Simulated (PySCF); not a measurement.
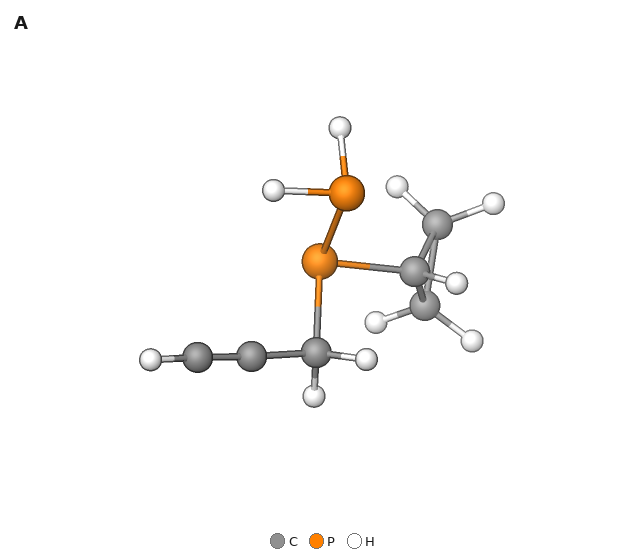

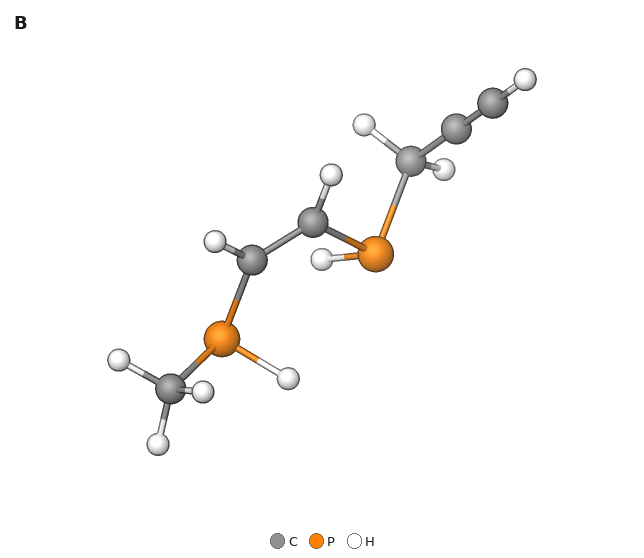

2 stationary structures of one formula. Geometries: GFN2-xTB. Electronic energies: ωB97X-D/def2-SVPD (PySCF 2.14.0), without zero-point energy. No frequency run is at hand to confirm each as a minimum. Each is one conformer, not always the lowest.

Are they conformers, stereoisomers or constitutional isomers?

They are constitutional isomers of C6H10P2: A `C#CCP(P)C1CC1`, B `C#CCP/C=C\PC`.

Rank them by energy, lowest first.

A is lowest; B lies 0.258 eV above it.

The geometry is semi-empirical. Around P such bond lengths and angles can be off by a tenth of an ångström or more and by several degrees, and values that hang on the shape move with them.

Run times: two timed runs behind this (TDDFT wB97X-D/def2-SVPD; inputs of 18 atoms) took 3 min of wall time each, on one thread (processor not recorded).
